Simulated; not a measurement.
## Geometry relaxation, with input and output: WS$_{2}$ (part 1 of 2)

- system: WS$_{2}$ (slab, 6 atoms in the cell)
- method: DFT PBE+D3(BJ), scalar-relativistic, plane waves, PAW, PAW set soft_1, no spin polarisation

The input holds or restrains some coordinates. Forces given for the steps count only the free coordinates. Figures and captions count atoms from 1; the log counts them from 0 in places.

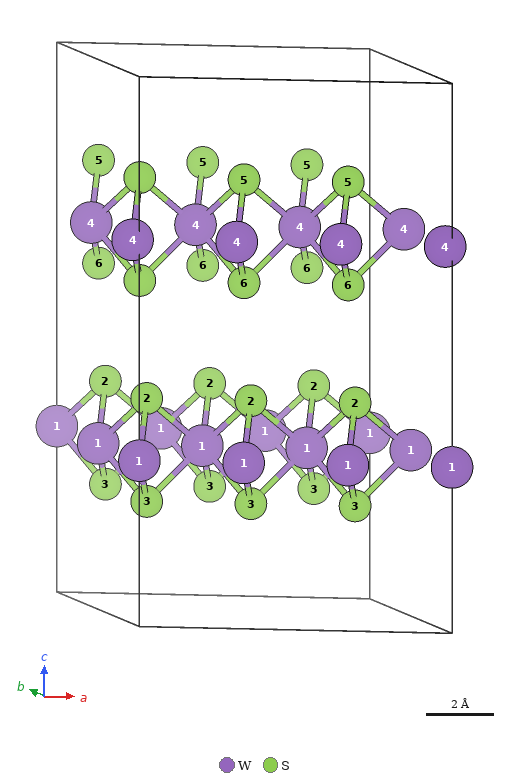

Figure 1. The input geometry (ball-and-stick view of the 3 × 2 repeat of the cell, with the vacuum cut short, seen slightly off an axis; atoms are numbered from 1 in the order of the input). An atom can appear more than once, as a periodic image. Near neighbours in the periodic cell (some may lie outside the picture): W has 6 S at 2.41 Å; S has 3 W at 2.41 Å.

## Input
```yaml
crystal:
  lattice:
    - [3.1595986028, 0.0, 0.0]
    - [-1.5797993014, 2.7362926558, 0.0]
    - [0.0, 0.0, 23.803765962]
  atoms:
    - { symbol: W, position: [0.0, 0.0, 0.255248748] }
    - { symbol: S, position: [0.3333333333, 0.6666666667, 0.3213742732] }
    - { symbol: S, position: [0.3333333333, 0.6666666667, 0.1890457168] }
    - { symbol: W, position: [0.0, 0.1666666667, 0.5354695116] }
    - { symbol: S, position: [0.3333333333, 0.8333333333, 0.6016765958] }
    - { symbol: S, position: [0.3333333333, 0.8333333333, 0.469340964] }
basis:
  ecutwfc: 420
kpoints:
  mp_grid: { grid: [9, 9, 1] }
hamiltonian:
  xc: pbe
  pseudopotentials: { kind: paw, paw: { folder: soft_1 } }
  dispersion: d3bj
scf:
  occupations: { method: gaussian, width: 0.05 }
output:
  forces: true
  eigenvalues: true
relax:
  adjacent_minimum: "off"
  f_tol: 0.003
  max_steps: 20
  constraints: [{ site: 2 }, { sites: [0, 1, 3, 4, 5], fix: xy }]
efield:
  axis: 3
  dipole_correction: true
  ramp_width: 0.04
```

Run on 1 thread of Intel Xeon (Granite Rapids), 32 GiB of memory available, shared host.

Launch command:
```bash
dft run input.yaml --threads 1 --pin off --max-ram 3072MiB --backend cpu --events-out ev --progress --plain --runs-dir out
```

## Log
```
Engine: dft, x86_64-unknown-linux-gnu
Pseudopotentials: kind: paw
Pseudopotential: W, paw, valence charge 14, recommended cutoff 420 eV (normal), [file]
Pseudopotential: S, paw, valence charge 6, recommended cutoff 420 eV (normal), [file]
Functional definition: PBE
  parameter kappa = 0.804
  parameter beta = 0.06672455060314922
  exchange = pbe_x(kappa = kappa, mu = beta*pi^2/3)
  correlation = pbe_c(beta = beta)
Crystal: 6 atoms, lattice volume = 205.798 Å³
Basis set: ecut = 420 eV, 3979 PW (Γ), exchange–correlation on 48×48×320 points (8 copies of the dense FFT grid, shifted against one another)
Bands: 32, of which v1, the nominal top of the filled ones, is band 26 counted from 1 (25 counted from 0)
Symmetry: 1 space group operations
Space group: P1 (ITA 1), of the structure as read, at distance tolerance 5.9e-5 Å
k-points: 41 of 81 (time reversal used)
Non-local potential: W, projectors of the file, l = 0: 3, l = 1: 2, l = 2: 2, l = 3: 1
Non-local potential: S, projectors of the file, l = 0: 2, l = 1: 2, l = 2: 1
PAW form: soft (Blöchl's): semilocal exchange-correlation on the pseudo side does not see the compensation charge
PAW one-centre angular grid: W, 590 points (default); XC on 64 Gauss nodes
PAW one-centre angular grid: S, 110 points (default); XC on 64 Gauss nodes
Initial density: superposition of atomic densities (neutral atoms: chi_scale 0, normalization atom)
Initial wavefunctions: pseudopotential atomic-orbital guess
Functional: x = pbe(κ = 0.804, μ = 0.2195149727645171), c = pbe(β = 0.06672455060314922)
SCF iter   1: F=—  HF=-24387.950029 eV  |F-HF|=—  |Δ(HF+E_count)|=         —  Δρ=3.41e-2  dr2=2.73e0  ethr=3.10e-3  p=-0.000 e·Å  D=-2.30e-7 V/Å  ΔV_dip=0.00 eV  dr2_dipole=1.37e-7  V_vac-E_F(+/−)=5.67/5.67 eV  ⟨swp⟩=10.1  Hψ=7987  notcnv=0
efield: sawtooth ramp at fractional position 0.8754 (placed from the atoms, in the widest stretch of the axis that holds none; the zero of the levels goes with the place), width 0.0400; the density the first Hamiltonian is built on has a dipole p = -0.000 e·Å; the dipole correction subtracts the counter field D = -2.30e-7 V/Å, which shifts the + side's vacuum level by +0.00 eV against the − side's; the planar-averaged density in the ramp window peaks in size at 3.8e-7 e/Å³
preconditioner: auto → none  [insulator: Δε(μ)=1.641 eV  Ē_g=8.724 eV  σ=0.050 eV  W_gap=1.00  n_scr=16 (ndim 8)  ℏωp=15.5 eV  f_vac=0.444  D(μ)=0.00/eV (n_scr^D=0)  ε∞_Penn≈4.2]
SCF iter   2: F=—  HF=-24387.203586 eV  |F-HF|=—  |Δ(HF+E_count)|=   7.46e-1  Δρ=1.49e-2  dr2=5.18e-1  ethr=3.10e-3  p=0.000 e·Å  D=2.45e-4 V/Å  ΔV_dip=-0.01 eV  dr2_dipole=2.42e-6  V_vac-E_F(+/−)=4.90/4.90 eV  ⟨swp⟩=4.0  Hψ=3631  notcnv=0  defer=60
SCF iter   3: F=—  HF=-24387.259534 eV  |F-HF|=—  |Δ(HF+E_count)|=   5.59e-2  Δρ=1.24e-2  dr2=9.00e-1  ethr=9.97e-4  p=-0.001 e·Å  D=-6.53e-4 V/Å  ΔV_dip=0.02 eV  dr2_dipole=3.57e-5  V_vac-E_F(+/−)=4.32/4.30 eV  ⟨swp⟩=3.7  Hψ=2884  notcnv=0  defer=59
SCF iter   4: F=—  HF=-24387.123806 eV  |F-HF|=—  |Δ(HF+E_count)|=   1.36e-1  Δρ=5.52e-3  dr2=5.30e-2  ethr=9.97e-4  p=0.001 e·Å  D=8.85e-4 V/Å  ΔV_dip=-0.02 eV  dr2_dipole=4.62e-5  V_vac-E_F(+/−)=4.69/4.71 eV  ⟨swp⟩=3.4  Hψ=2350  notcnv=0  defer=59
SCF iter   5: F=—  HF=-24387.135548 eV  |F-HF|=—  |Δ(HF+E_count)|=   1.17e-2  Δρ=2.75e-3  dr2=1.93e-1  ethr=1.02e-4  p=-0.005 e·Å  D=-4.69e-3 V/Å  ΔV_dip=0.11 eV  dr2_dipole=1.39e-3  V_vac-E_F(+/−)=4.94/4.83 eV  ⟨swp⟩=4.5  Hψ=2859  notcnv=0  defer=60  recentre
SCF iter   6: F=—  HF=-24387.117385 eV  |F-HF|=—  |Δ(HF+E_count)|=   1.82e-2  Δρ=7.33e-4  dr2=6.16e-4  ethr=1.02e-4  p=0.000 e·Å  D=1.20e-4 V/Å  ΔV_dip=-0.00 eV  dr2_dipole=1.68e-6  V_vac-E_F(+/−)=4.64/4.64 eV  ⟨swp⟩=3.3  Hψ=2157  notcnv=0  defer=59
SCF iter   7: F=—  HF=-24387.117520 eV  |F-HF|=—  |Δ(HF+E_count)|=   1.35e-4  Δρ=2.04e-4  dr2=2.60e-4  ethr=1.19e-6  p=-0.001 e·Å  D=-9.36e-4 V/Å  ΔV_dip=0.02 eV  dr2_dipole=3.34e-5  V_vac-E_F(+/−)=4.64/4.62 eV  ⟨swp⟩=3.2  Hψ=2965  notcnv=0  defer=59
SCF iter   8: F=—  HF=-24387.117564 eV  |F-HF|=—  |Δ(HF+E_count)|=   4.38e-5  Δρ=1.94e-4  dr2=6.34e-4  ethr=5.00e-7  p=0.003 e·Å  D=2.27e-3 V/Å  ΔV_dip=-0.05 eV  dr2_dipole=3.52e-4  V_vac-E_F(+/−)=4.61/4.67 eV  ⟨swp⟩=2.5  Hψ=2158  notcnv=0  defer=59  recentre
SCF iter   9: F=—  HF=-24387.117475 eV  |F-HF|=—  |Δ(HF+E_count)|=   8.86e-5  Δρ=6.97e-5  dr2=8.94e-6  ethr=5.00e-7  p=-0.000 e·Å  D=-2.28e-4 V/Å  ΔV_dip=0.01 eV  dr2_dipole=1.16e-6  V_vac-E_F(+/−)=4.64/4.63 eV  ⟨swp⟩=2.0  Hψ=1719  notcnv=0  defer=59
SCF iter  10: F=—  HF=-24387.117374 eV  |F-HF|=—  |Δ(HF+E_count)|=   1.01e-4  Δρ=3.10e-5  dr2=2.46e-6  ethr=1.72e-8  p=-0.000 e·Å  D=-3.61e-5 V/Å  ΔV_dip=0.00 eV  dr2_dipole=3.27e-9  V_vac-E_F(+/−)=4.64/4.64 eV  ⟨swp⟩=2.9  Hψ=2736  notcnv=0  defer=59
SCF iter  11: F=—  HF=-24387.117374 eV  |F-HF|=—  |Δ(HF+E_count)|=   2.06e-7  Δρ=2.29e-5  dr2=2.79e-6  ethr=4.74e-9  p=-0.000 e·Å  D=-2.85e-5 V/Å  ΔV_dip=0.00 eV  dr2_dipole=3.74e-8  V_vac-E_F(+/−)=4.64/4.64 eV  ⟨swp⟩=2.2  Hψ=2065  notcnv=0  defer=59
iter 12 did not close the SCF: its close was put off until two iterations running show no level that it waits for move by more than its bar (scf_convergence_deferred on its scf_iter line)
SCF iter  12: F=-24387.117374 eV  HF=-24387.117374 eV  |F-HF|=4.43e-8  |Δ(HF+E_count)|=   3.54e-7  Δρ=7.47e-6  dr2=1.06e-7  ethr=4.33e-10  p=0.000 e·Å  D=9.40e-7 V/Å  ΔV_dip=-0.00 eV  dr2_dipole=1.30e-10  V_vac-E_F(+/−)=4.64/4.64 eV  ⟨swp⟩=13.6  Hψ=7480  notcnv=0
iter 13 did not close the SCF: its close was put off until two iterations running show no level that it waits for move by more than its bar (scf_convergence_deferred on its scf_iter line)
SCF iter  13: F=-24387.117374 eV  HF=-24387.117374 eV  |F-HF|=3.47e-8  |Δ(HF+E_count)|=   1.54e-8  Δρ=2.66e-6  dr2=4.19e-8  ethr=2.04e-10  p=0.000 e·Å  D=1.42e-6 V/Å  ΔV_dip=-0.00 eV  dr2_dipole=4.53e-12  V_vac-E_F(+/−)=4.64/4.64 eV  ⟨swp⟩=3.1  Hψ=4925  notcnv=0
SCF iter  14: F=-24387.117374 eV  HF=-24387.117374 eV  |F-HF|=3.46e-8  |Δ(HF+E_count)|=  4.51e-10  Δρ=1.42e-6  dr2=3.63e-8  ethr=8.06e-11  p=0.000 e·Å  D=3.73e-6 V/Å  ΔV_dip=-0.00 eV  dr2_dipole=4.52e-10  V_vac-E_F(+/−)=4.64/4.64 eV  ⟨swp⟩=3.0  Hψ=4768  notcnv=0
SCF 1 converged in 14 iterations: F = -24387.117374 eV  dr2 = 3.63e-8
  greatest PAW one-centre occupation: 0.999 electrons in one spin orbital (limit 2), on the W atom at site 0 (counted from 0), in its partial waves of l = 0
relax step   1: F+E_penalty+E_count = -24387.11737385 eV  Δ(F+E_penalty+E_count) = +0.000e0 eV  max|allowed force component| = 2.691e-2 eV/Å  Δτ_max = 0.0000 Å  (14 SCF iters, dr2 threshold 2.25e-7 eV, accepted)
Initial density: handed on by an earlier stage of this run
Initial wavefunctions: those handed on with the density
iter 1 solved again at ethr=9.18e-5 eV; its pass at ethr=3.10e-3 eV (dr2=4.77e-2 eV) is discarded
SCF iter   1: F=—  HF=-24387.125024 eV  |F-HF|=—  |Δ(HF+E_count)|=         —  Δρ=5.68e-3  dr2=4.91e-2  ethr=9.18e-5  p=0.000 e·Å  D=3.09e-6 V/Å  ΔV_dip=-0.00 eV  dr2_dipole=2.48e-3  V_vac-E_F(+/−)=4.62/4.62 eV  ⟨swp⟩=2.0  Hψ=5895  notcnv=0  defer=62
efield: sawtooth ramp at fractional position 0.8754 (handed on by an earlier solve), width 0.0400; the density the first Hamiltonian is built on has a dipole p = 0.000 e·Å; the dipole correction subtracts the counter field D = 3.09e-6 V/Å, which shifts the + side's vacuum level by -0.00 eV against the − side's; the planar-averaged density in the ramp window peaks in size at 1.1e-6 e/Å³
preconditioner: auto → none  [insulator: Δε(μ)=1.691 eV  Ē_g=8.406 eV  σ=0.050 eV  W_gap=1.00  n_scr=16 (ndim 8)  ℏωp=15.5 eV  f_vac=0.458  D(μ)=0.00/eV (n_scr^D=0)  ε∞_Penn≈4.4]
SCF iter   2: F=—  HF=-24387.150531 eV  |F-HF|=—  |Δ(HF+E_count)|=   2.55e-2  Δρ=3.57e-3  dr2=2.80e-1  ethr=9.18e-5  p=0.038 e·Å  D=3.30e-2 V/Å  ΔV_dip=-0.79 eV  dr2_dipole=6.30e-2  V_vac-E_F(+/−)=4.08/4.87 eV  ⟨swp⟩=4.5  Hψ=3450  notcnv=0  defer=76  recentre
SCF iter   3: F=—  HF=-24387.124164 eV  |F-HF|=—  |Δ(HF+E_count)|=   2.64e-2  Δρ=4.31e-3  dr2=5.22e-2  ethr=9.18e-5  p=-0.008 e·Å  D=-6.98e-3 V/Å  ΔV_dip=0.17 eV  dr2_dipole=7.39e-3  V_vac-E_F(+/−)=4.76/4.59 eV  ⟨swp⟩=4.3  Hψ=3344  notcnv=0  defer=62
SCF iter   4: F=—  HF=-24387.118836 eV  |F-HF|=—  |Δ(HF+E_count)|=   5.33e-3  Δρ=2.58e-3  dr2=6.02e-3  ethr=9.18e-5  p=0.003 e·Å  D=2.75e-3 V/Å  ΔV_dip=-0.07 eV  dr2_dipole=8.06e-6  V_vac-E_F(+/−)=4.57/4.64 eV  ⟨swp⟩=3.4  Hψ=1938  notcnv=0  defer=64
SCF iter   5: F=—  HF=-24387.118760 eV  |F-HF|=—  |Δ(HF+E_count)|=   7.65e-5  Δρ=5.43e-4  dr2=1.68e-3  ethr=1.16e-5  p=-0.002 e·Å  D=-1.98e-3 V/Å  ΔV_dip=0.05 eV  dr2_dipole=2.21e-4  V_vac-E_F(+/−)=4.63/4.59 eV  ⟨swp⟩=2.3  Hψ=2291  notcnv=0  defer=62
SCF iter   6: F=—  HF=-24387.118607 eV  |F-HF|=—  |Δ(HF+E_count)|=   1.53e-4  Δρ=2.35e-4  dr2=1.94e-4  ethr=3.24e-6  p=0.001 e·Å  D=9.77e-4 V/Å  ΔV_dip=-0.02 eV  dr2_dipole=7.26e-5  V_vac-E_F(+/−)=4.61/4.64 eV  ⟨swp⟩=2.0  Hψ=1701  notcnv=0  defer=64
SCF iter   7: F=—  HF=-24387.118584 eV  |F-HF|=—  |Δ(HF+E_count)|=   2.33e-5  Δρ=1.10e-4  dr2=1.77e-5  ethr=3.72e-7  p=0.000 e·Å  D=9.25e-5 V/Å  ΔV_dip=-0.00 eV  dr2_dipole=3.97e-7  V_vac-E_F(+/−)=4.62/4.62 eV  ⟨swp⟩=2.1  Hψ=1980  notcnv=0  defer=62
SCF iter   8: F=—  HF=-24387.118399 eV  |F-HF|=—  |Δ(HF+E_count)|=   1.85e-4  Δρ=6.02e-5  dr2=5.14e-6  ethr=3.39e-8  p=0.000 e·Å  D=1.24e-5 V/Å  ΔV_dip=-0.00 eV  dr2_dipole=1.06e-11  V_vac-E_F(+/−)=4.62/4.62 eV  ⟨swp⟩=2.4  Hψ=2223  notcnv=0  defer=62
SCF iter   9: F=—  HF=-24387.118398 eV  |F-HF|=—  |Δ(HF+E_count)|=   8.78e-7  Δρ=1.18e-5  dr2=5.11e-7  ethr=9.89e-9  p=0.000 e·Å  D=9.62e-6 V/Å  ΔV_dip=-0.00 eV  dr2_dipole=3.05e-8  V_vac-E_F(+/−)=4.62/4.62 eV  ⟨swp⟩=2.0  Hψ=1980  notcnv=0  defer=62
SCF iter  10: F=—  HF=-24387.118398 eV  |F-HF|=—  |Δ(HF+E_count)|=   3.86e-8  Δρ=6.98e-6  dr2=2.12e-7  ethr=9.82e-10  p=-0.000 e·Å  D=-4.39e-6 V/Å  ΔV_dip=0.00 eV  dr2_dipole=2.86e-9  V_vac-E_F(+/−)=4.62/4.62 eV  ⟨swp⟩=3.1  Hψ=2365  notcnv=0  defer=62
SCF iter  11: F=-24387.118398 eV  HF=-24387.118398 eV  |F-HF|=8.35e-9  |Δ(HF+E_count)|=   2.23e-8  Δρ=3.35e-6  dr2=2.04e-8  ethr=8.70e-11  p=-0.000 e·Å  D=-1.24e-5 V/Å  ΔV_dip=0.00 eV  dr2_dipole=7.06e-12  V_vac-E_F(+/−)=4.62/4.62 eV  ⟨swp⟩=13.5  Hψ=7383  notcnv=0
SCF 2 converged in 11 iterations: F = -24387.118398 eV  dr2 = 2.04e-8
  greatest PAW one-centre occupation: 0.999 electrons in one spin orbital (limit 2), on the W atom at site 3 (counted from 0), in its partial waves of l = 0
relax step   2: F+E_penalty+E_count = -24387.11839809 eV  Δ(F+E_penalty+E_count) = -1.024e-3 eV  max|allowed force component| = 5.267e-2 eV/Å  Δτ_max = 0.1013 Å  (11 SCF iters, dr2 threshold 4.53e-8 eV, accepted)
```
